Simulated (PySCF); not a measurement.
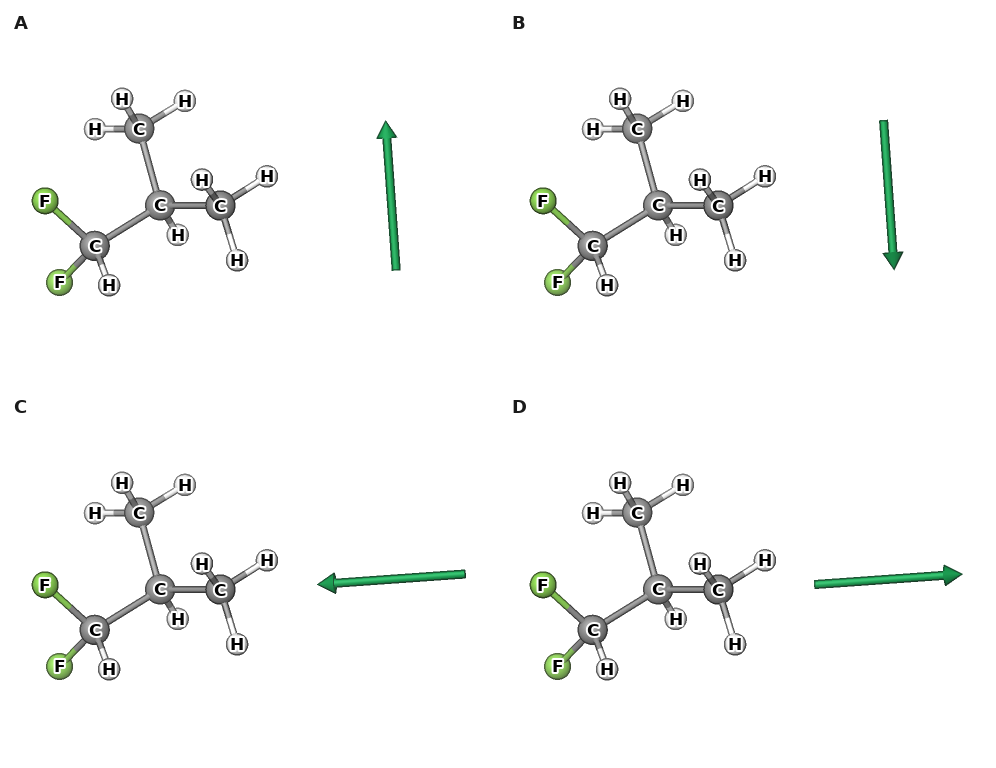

The same molecule four times, each with an arrow. Geometry: an image of a reaction path computed with GFN2-xTB, not a minimum. Level of theory: PBE0/pcSseg-1, gas phase (PySCF 2.14.0).

Which arrow points along the dipole moment, from the negative to the positive end?

Answer. D. The dipole moment is 2.21 D.

Run time: the PBE0/pcSseg-1 NMR shielding run behind this (14 atoms in its input) took 10 s of wall time on one thread of Arm Neoverse V2, with a peak memory of 0.76 GiB. The host was shared with other jobs.
